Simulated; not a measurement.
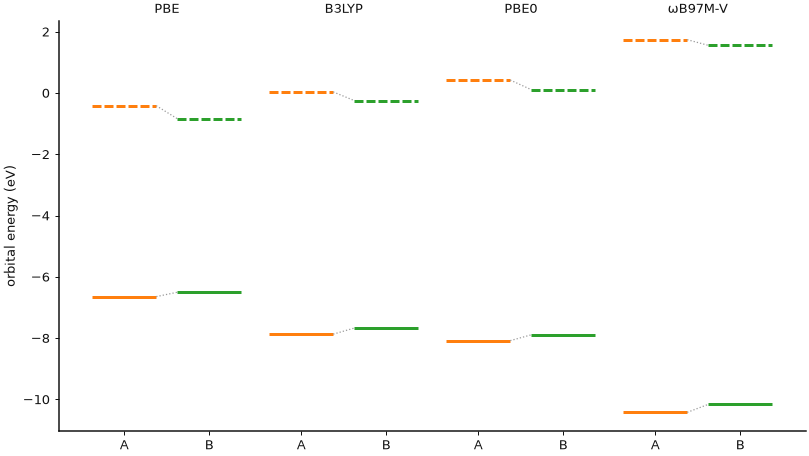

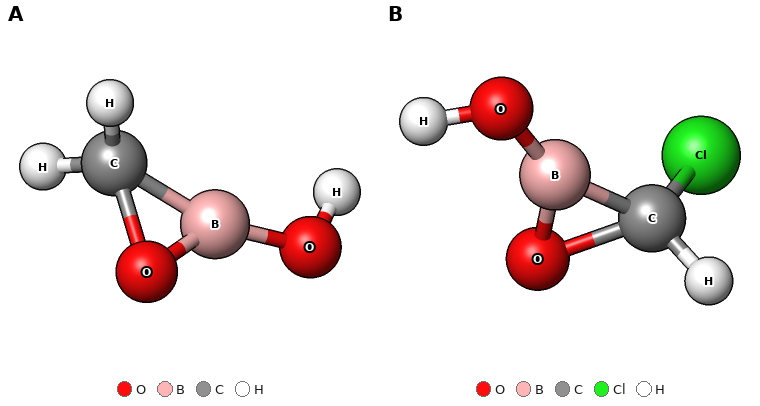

One change: A, CH₃BO₂ (SMILES OB1CO1), becomes B, CH₂BClO₂ (SMILES OB1O[C@H]1Cl). H on C is replaced by Cl. HOMO (solid) and LUMO (dashed) computed in def2-TZVPP at PBE0-D4/def2-TZVP geometries, both minima by their frequencies, gas phase. Empty levels above zero depend strongly on the basis.

What does the change do to HOMO and LUMO?

PBE: the HOMO rises by 0.14 eV, the LUMO falls by 0.43 eV, and the separation goes from 6.23 to 5.66 eV. B3LYP: the HOMO rises by 0.20 eV, the LUMO falls by 0.28 eV, and the separation goes from 7.91 to 7.42 eV. PBE0: the HOMO rises by 0.19 eV, the LUMO falls by 0.32 eV, and the separation goes from 8.51 to 8.00 eV. ωB97M-V: the HOMO rises by 0.26 eV, the LUMO falls by 0.19 eV, and the separation goes from 12.16 to 11.71 eV.

Do the functionals agree on the effect?

They agree on the direction for both levels; the HOMO shift lies between 0.14 and 0.26 eV and the LUMO shift between −0.43 and −0.19 eV, while the separations themselves differ by up to 6.1 eV between functionals.
